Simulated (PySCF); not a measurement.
## What a change does: excited-state calculation on C3H4S3

System: C3H4S3, SMILES S=C1CSCS1.
Method of run A: TDA PBE0/def2-SVPD, vertical, gas phase, core orbitals frozen in the response (PySCF 2.14.0).

The geometry comes from this level: GFN2-xTB. Text and figures count atoms from 1; the logs count them from 0 in places.

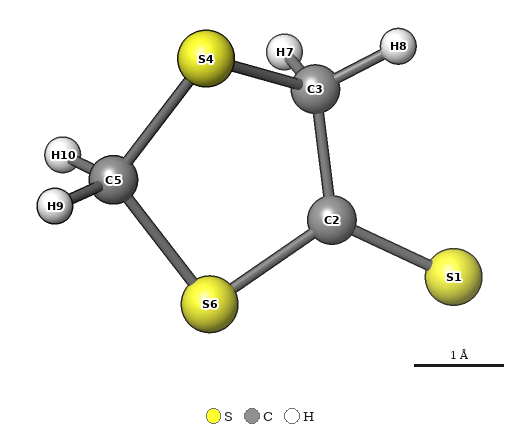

Fig. 1: The input geometry (ball-and-stick view, seen at a tilt; atoms are numbered from 1 in the order of the input).

## The input, run A
```
{"job": {"kind": "uv", "xc": "PBE0", "basis": "def2-SVPD", "nstates": 4, "ntriplets": 0, "tda": true}, "charge": 0, "multiplicity": 1}
S      2.659501    -1.061201    -0.380160
C      1.121735    -0.576140    -0.193710
C      0.771565     0.718603     0.471350
S     -0.902482     0.625757     1.166189
C     -1.519684    -0.275282    -0.274547
S     -0.241739    -1.481015    -0.777072
H      0.805634     1.528539    -0.265084
H      1.471354     0.944000     1.274461
H     -2.426066    -0.810671    -0.006518
H     -1.704288     0.406027    -1.105020
```

The first line tells a small driver script what to run in PySCF; the rest is the geometry in Å.

Command:
```bash
OMP_NUM_THREADS=1 python <driver script> task.json out
```

Hardware: 1 CPU thread, shared host.

## Output (run A)
```
coarse grid: 10616 points
cycle   1  E = -1310.1352897906  dE =  8.531e-01  |g| = 3.230e-01  |ddm| = 4.714e+00
cycle   2  E = -1310.0219995553  dE =  1.133e-01  |g| = 7.077e-01  |ddm| = 1.622e+00
cycle   3  E = -1310.1710768154  dE = -1.491e-01  |g| = 5.547e-02  |ddm| = 1.133e+00
cycle   4  E = -1310.1716797125  dE = -6.029e-04  |g| = 3.415e-02  |ddm| = 1.568e-01
cycle   5  E = -1310.1719670301  dE = -2.873e-04  |g| = 1.318e-02  |ddm| = 7.798e-02
cycle   6  E = -1310.1720223646  dE = -5.533e-05  |g| = 2.021e-03  |ddm| = 2.592e-02
cycle   7  E = -1310.1720234724  dE = -1.108e-06  |g| = 5.823e-04  |ddm| = 5.516e-03
final grid: 90352 points
cycle   8  E = -1310.2963885730  dE = -6.672e-06  |g| = 1.090e-02  |ddm| = 7.088e-02
cycle   9  E = -1310.2963181896  dE =  7.038e-05  |g| = 1.943e-02  |ddm| = 3.903e-02
cycle  10  E = -1310.2964169148  dE = -9.873e-05  |g| = 2.773e-03  |ddm| = 2.980e-02
cycle  11  E = -1310.2964191039  dE = -2.189e-06  |g| = 4.440e-04  |ddm| = 4.905e-03
cycle  12  E = -1310.2964191614  dE = -5.752e-08  |g| = 6.250e-05  |ddm| = 9.149e-04
cycle  13  E = -1310.2964191624  dE = -1.010e-09  |g| = 2.453e-05  |ddm| = 1.644e-04
cycle  14  E = -1310.2964191626  dE = -1.535e-10  |g| = 8.363e-06  |ddm| = 6.194e-05
converged SCF energy = -1310.2964191626

Static polarisability (au): isotropic 97.001, principal 67.576 93.071 130.355

Singlet excitations
state   eV       nm        f      main configurations
  1   2.6733    463.8   0.00015   H->L 0.96
  2   3.7889    327.2   0.00087   H-2->L 0.54, H-1->L 0.41
  3   4.5550    272.2   0.15238   H-2->L 0.35, H-1->L 0.35, H->L+1 0.17
  4   4.9443    250.8   0.05574   H->L+1 0.72, H-1->L 0.11
```

For run B the input was changed thus:
```diff
-S      2.659501    -1.061201    -0.380160
-C      1.121735    -0.576140    -0.193710
-C      0.771565     0.718603     0.471350
-S     -0.902482     0.625757     1.166189
-C     -1.519684    -0.275282    -0.274547
-S     -0.241739    -1.481015    -0.777072
-H      0.805634     1.528539    -0.265084
-H      1.471354     0.944000     1.274461
-H     -2.426066    -0.810671    -0.006518
-H     -1.704288     0.406027    -1.105020
+S      0.818714    -2.396192    -1.301338
+C      0.328056    -1.337628    -0.172892
+C      0.957818     0.169596    -0.270691
+S      0.823555     0.806183     1.391765
+C     -0.998632     0.443241     1.361339
+S     -1.069129    -1.377813     0.989633
+H      0.283143     0.581458    -0.970001
+H      1.962685     0.096440    -0.530383
+H     -1.456756     0.667333     2.404079
+H     -1.644153     1.003346     0.657952
```

Predict how the results change.

With the same method and basis, run B lies 18.9 kcal/mol higher. The HOMO goes from −6.63 to −6.49 eV. The dipole moment goes from 3.03 to 2.95 D. The lowest excitation goes from 2.67 to 2.55 eV. The strongest computed line goes from 4.55 to 4.79 eV (the strongest in each run, whichever transition that is). The number of SCF iterations is the same.

## Output (run B)
```
coarse grid: 10616 points
cycle   1  E = -1310.1007325229  dE =  6.428e-01  |g| = 3.491e-01  |ddm| = 4.478e+00
cycle   2  E = -1309.9605998505  dE =  1.401e-01  |g| = 7.980e-01  |ddm| = 1.538e+00
cycle   3  E = -1310.1399731162  dE = -1.794e-01  |g| = 6.084e-02  |ddm| = 1.067e+00
cycle   4  E = -1310.1406762278  dE = -7.031e-04  |g| = 4.062e-02  |ddm| = 1.623e-01
cycle   5  E = -1310.1411030373  dE = -4.268e-04  |g| = 1.297e-02  |ddm| = 6.854e-02
cycle   6  E = -1310.1411513824  dE = -4.835e-05  |g| = 2.630e-03  |ddm| = 2.254e-02
cycle   7  E = -1310.1411531577  dE = -1.775e-06  |g| = 1.002e-03  |ddm| = 5.989e-03
final grid: 90352 points
cycle   8  E = -1310.2662542810  dE = -8.929e-06  |g| = 1.081e-02  |ddm| = 6.815e-02
cycle   9  E = -1310.2661731165  dE =  8.116e-05  |g| = 2.017e-02  |ddm| = 3.811e-02
cycle  10  E = -1310.2662830782  dE = -1.100e-04  |g| = 2.900e-03  |ddm| = 2.834e-02
cycle  11  E = -1310.2662853833  dE = -2.305e-06  |g| = 5.304e-04  |ddm| = 4.567e-03
cycle  12  E = -1310.2662854623  dE = -7.900e-08  |g| = 7.964e-05  |ddm| = 9.649e-04
cycle  13  E = -1310.2662854638  dE = -1.414e-09  |g| = 4.040e-05  |ddm| = 1.934e-04
cycle  14  E = -1310.2662854642  dE = -4.327e-10  |g| = 1.288e-05  |ddm| = 8.546e-05
converged SCF energy = -1310.2662854642

Static polarisability (au): isotropic 99.823, principal 69.452 95.998 134.018

Singlet excitations
state   eV       nm        f      main configurations
  1   2.5513    486.0   0.00007   H->L 0.95
  2   3.7925    326.9   0.00621   H-1->L 0.61, H-2->L 0.31
  3   4.4316    279.8   0.05067   H-2->L 0.42, H->L+1 0.42, H-1->L 0.08
  4   4.7943    258.6   0.10627   H->L+1 0.45, H-1->L 0.18, H-2->L 0.17
```

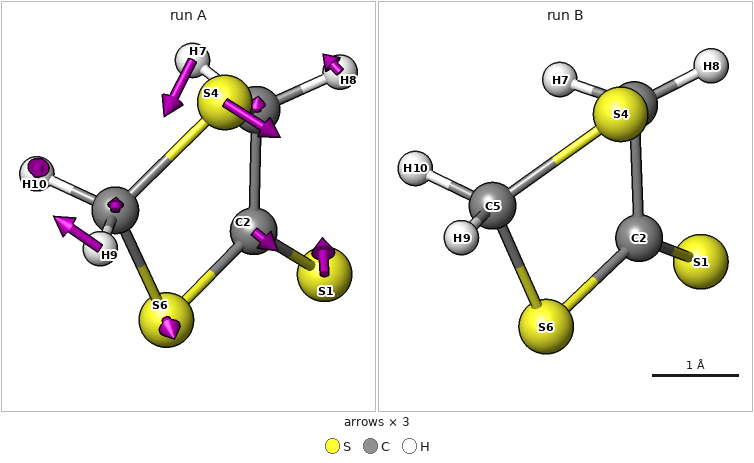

Fig. 2: The two input geometries at one scale (ball-and-stick view, seen at a tilt). The pink arrows on the first give the shifts of the atoms after the best rigid fit, magnified 3 times. The largest moves after the best rigid fit, 0.26 Å, are those of S and H atoms. By element the largest moves are S 0.26 Å, H 0.26 Å, C 0.13 Å. Among the contacts that change: C–C 1.497 → 1.636 Å, C–S 1.737 → 1.818 Å, C–H 1.086 → 1.161 Å, C–S 1.808 → 1.858 Å.

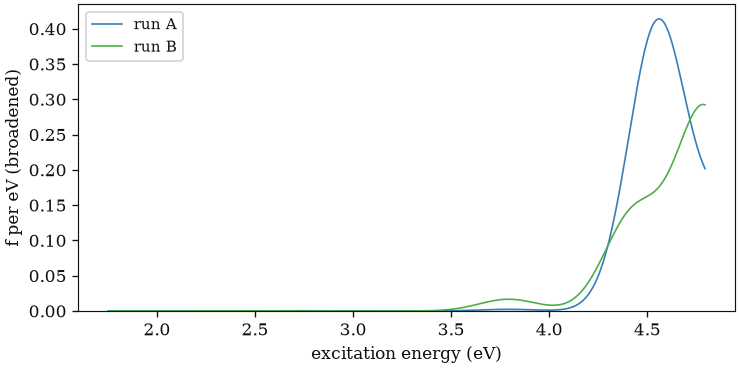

Fig. 3: Absorption of the two runs from their computed states, each broadened by a Gaussian of 0.35 eV full width; the range ends where the shorter list of states ends.

## The two runs side by side

```csv
quantity,run A,run B
outcome,converged,converged
total energy (hartree),−1310.296419,−1310.266285
HOMO (eV),−6.63,−6.49
LUMO (eV),−2.34,−2.36
dipole moment (D),3.03,2.95
lowest excitation (eV),2.67,2.55
SCF iterations,14,14
strongest computed line (eV),4.55,4.79
basis functions,173,173
wall time (shared host),21 s,21 s
```

Hardware for the timed runs behind this: one thread of Arm Neoverse N1. The machines were shared with other jobs.
